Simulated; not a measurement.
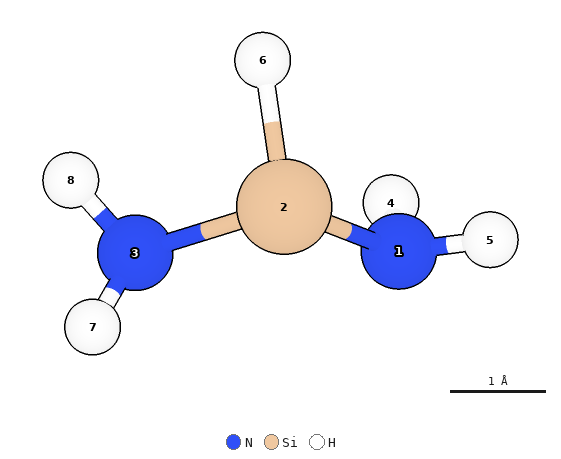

**Figure 1.** The input geometry (ball-and-stick view, seen at a tilt; atoms are numbered from 1 in the order of the input). Bond lengths as drawn: H–N 1.02 to 1.03 Å, H–Si 1.59 Å and N–Si 1.84 to 1.87 Å.

Run report: SiN₂H₅ (charge −1), single-point calculation

System: SiN₂H₅, charge −1.
Method: MP2/def2-TZVP, RHF.

The geometry was optimised with B3LYP/def2-SVP.

### Input file
```yaml
crystal:
  periodic: [false, false, false]
  atoms:
    - {symbol: N, position_ang: [-1.125169, 0.557423, -0.838575]}
    - {symbol: Si, position_ang: [0.646805, 0.529902, -0.340689]}
    - {symbol: "N", position_ang: [0.701022, -1.205728, 0.355033]}
    - {symbol: H, position_ang: [-1.801901, 0.453292, -0.075490]}
    - {symbol: H, position_ang: [-1.357037, 1.426064, -1.325169]}
    - {symbol: H, position_ang: [0.574691, 1.170536, 1.113194]}
    - {symbol: H, position_ang: [1.309161, -1.792371, -0.221263]}
    - {symbol: H, position_ang: [1.144227, -1.196218, 1.277061]}
basis:
  gaussian:
    orbitals: def2-TZVP
total_charge: -1
correlation:
  method: mp2
  frozen_orbitals: {H: 0, "N": 1, Si: 5}
```

Hardware: 1 thread of Arm Neoverse V1, 24 GiB of memory available, shared host.

Command:
```bash
dft run input.yaml --threads 1 --pin off --max-ram 3480MiB --events-out events.jsonl --progress --plain --runs-dir runs
```

### What the program printed
```
Functional definition: HF
  name "HF"
  exchange = exact_x
  correlation = 0
863 factors; integrals over basis functions are off by at most 1.3e-3 eV
mean field evaluation 1: about -10904.1735 eV, gradient 2.5e1 eV
mean field evaluation 2: about -10904.2860 eV, gradient 2.5e1 eV
mean field evaluation 4: about -10906.0206 eV, gradient 3.7e0 eV
mean field evaluation 8: about -10906.0719 eV, gradient 1.6e-1 eV
mean field evaluation 16: about -10906.0722 eV, gradient 3.0e-6 eV
mean field -10906.07218694 eV, -400.7907604688 hartree, gradient 3.0e-6 eV, S^2 0.000000; 0 other end points of the search recorded, 0 dependent functions left out
7 core orbitals not correlated: weight in the atoms' cores, before any rotation towards them, 1.000 or more for the frozen orbitals, at most 0.000 for the correlated occupied ones
reference -10906.07218694 eV, -400.7907604688 hartree; 10, 10 occupied and 112, 112 virtual orbitals, 863 factors
second order -15.19449068 eV of doubles, -0.00000000 eV of singles
Total energy: -10921.26667762 eV, -401.3491477021 hartree
```

### Results in brief

```tsv
quantity	value
outcome	converged
total energy	−401.349148 hartree
SCF energy	−400.790760 hartree
MP2 energy	−401.349148 hartree
correlation energy	−0.558387 hartree
basis functions	129
SCF solution under orbital rotations	stable
wall time	1.8 s
peak memory	0.17 GiB
```
